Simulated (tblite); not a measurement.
Energy and gradient calculation, with input and output: CH6B2Si (charge +1)

- system: CH6B2Si, charge +1, multiplicity 2
- method: GFN2-xTB, U-SCC (tblite 0.8.0)

The geometry is that of the parent species in another charge or spin state. The geometry comes from this level: GFN2-xTB.

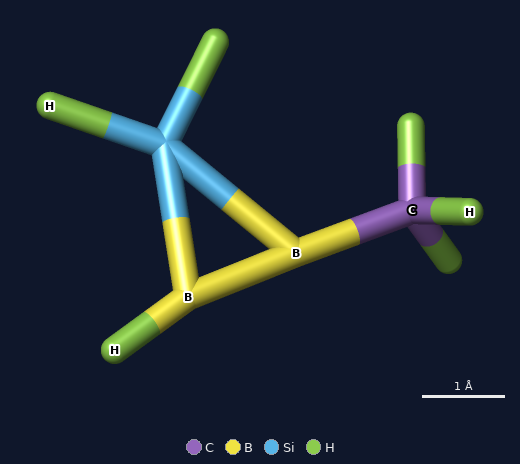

Fig. 1: The structure (stick view, seen at an oblique angle).

Results in brief:

```json
{"quantity": "outcome", "value": "converged"}
{"quantity": "total energy", "value": "−8.875191 hartree"}
{"quantity": "basis functions", "value": "27"}
{"quantity": "largest force", "value": "2.609 eV/Å"}
{"quantity": "hardware", "value": "1 thread of Intel Xeon @ 2.50GHz (Skylake/Cascade Lake), 189 GiB of memory available, shared host"}
{"quantity": "peak memory", "value": "0.068 GiB"}
```

Input (xtb_job.py):
```python
# GFN2-xTB energy and gradient
import json
import numpy as np
from tblite.interface import Calculator

symbols = ["C", "B", "B", "Si", "H", "H", "H", "H", "H", "H"]
numbers = np.array([6, 5, 5, 14, 1, 1, 1, 1, 1, 1])
positions = np.array([  # bohr
    [-2.411631, 1.462610, -1.481413],
    [-0.686178, -0.848865, -0.760275],
    [0.902987, -3.067895, -0.128388],
    [2.321453, -0.265185, 1.733956],
    [-1.944963, 3.175590, -0.434713],
    [-2.270506, 1.934059, -3.484655],
    [-4.402741, 1.068338, -1.116526],
    [1.816726, -5.062387, 0.046449],
    [2.122937, 2.464997, 2.308716],
    [4.551934, -0.861262, 3.316866],
])

xtb = Calculator("GFN2-xTB", numbers, positions, charge=1, uhf=1)
xtb.set("accuracy", 0.1)
xtb.add("spin-polarization", 1.0)
result = xtb.singlepoint()

print(f"E(total): {result.get('energy') * 627.5095:.8f} kcal/mol")
eps = np.atleast_2d(result.get("orbital-energies")) * 27.211386
occ = np.atleast_2d(result.get("orbital-occupations"))
filled = occ.sum(axis=0) if eps.shape[0] == 1 else occ[0]
homo = np.nonzero(filled > 0.5)[0].max()
print(f"HOMO {eps[0, homo]:.4f} eV")
if homo + 1 < eps.shape[1]:
    print(f"LUMO {eps[0, homo + 1]:.4f} eV, gap {eps[0, homo + 1] - eps[0, homo]:.4f} eV")
mu = result.get("dipole") * 2.541746
print(f"Dipole moment: {np.linalg.norm(mu):.4f} D, components " + " ".join(f"{c:.4f}" for c in mu))
q = result.get("charges")
g = result.get("gradient")
print("atom     charge      dE/dx        dE/dy        dE/dz   (Eh/bohr)")
for i, s in enumerate(symbols):
    print(f"{s:<2}{i + 1:<3} {q[i]:9.4f} {g[i, 0]:12.7f} {g[i, 1]:12.7f} {g[i, 2]:12.7f}")
print(f"gradient norm {np.linalg.norm(g):.6f} Eh/bohr")
out = {k: np.asarray(result.get(k)).tolist() for k in ("energy", "gradient", "charges", "dipole", "orbital-energies", "orbital-occupations")}
out.update(symbols=symbols, positions=(positions * 0.529177210903).tolist())
json.dump(out, open("results.json", "w"))
```

Command:
```bash
python xtb_job.py
```

Log:
```
------------------------------------------------------------
  cycle        total energy    energy error   density error
------------------------------------------------------------
      1     -8.645519740275  -8.7797433E+00   3.3133193E-01
      2     -8.789742700234  -1.4422296E-01   2.5485645E-01
      3     -8.827160088299  -3.7417388E-02   1.5261492E-01
      4     -8.814544525848   1.2615562E-02   7.5191331E-02
      5     -8.872661149597  -5.8116624E-02   2.4803324E-02
      6     -8.874496603623  -1.8354540E-03   1.9392881E-02
      7     -8.874340262232   1.5634139E-04   1.3164059E-02
      8     -8.875169122363  -8.2886013E-04   3.8564666E-03
      9     -8.875172948933  -3.8265707E-06   1.9465813E-03
     10     -8.875189130093  -1.6181159E-05   7.1018167E-04
     11     -8.875189761362  -6.3126907E-07   4.8966693E-04
     12     -8.875191229344  -1.4679820E-06   1.2943563E-04
     13     -8.875191253231  -2.3887127E-08   6.0211358E-05
     14     -8.875191259542  -6.3111560E-09   2.1694768E-05
     15     -8.875191262175  -2.6327740E-09   7.9470596E-06
     16     -8.875191262356  -1.8076385E-10   1.3313546E-06
------------------------------------------------------------

 total:                                   0.016 sec
E(total): -5569.26683145 kcal/mol
HOMO -14.9478 eV
LUMO -12.3599 eV, gap 2.5880 eV
Dipole moment: 3.2847 D, components 2.6300 -0.3116 1.9431
atom     charge      dE/dx        dE/dy        dE/dz   (Eh/bohr)
C 1     -0.2054   -0.0125090    0.0113664   -0.0077846
B 2      0.1864    0.0365273   -0.0281537    0.0211656
B 3      0.0916   -0.0074874    0.0299183    0.0021932
Si4      0.5437   -0.0247088   -0.0179336   -0.0240690
H 5      0.0844    0.0011540   -0.0004289    0.0010982
H 6      0.1192    0.0009267    0.0017098    0.0000425
H 7      0.1191   -0.0002790    0.0012947    0.0016987
H 8      0.0413    0.0018982   -0.0013624    0.0011472
H 9      0.0106    0.0016770    0.0020228    0.0018695
H 10     0.0090    0.0028009    0.0015664    0.0026387
gradient norm 0.073717 Eh/bohr
```

Run time: the tblite run behind this (10 atoms in its input) took 0.36 s (wall time) on one thread of Intel Xeon at 2.5 GHz (Skylake/Cascade Lake). The machine was shared with other jobs, which can slow a run.
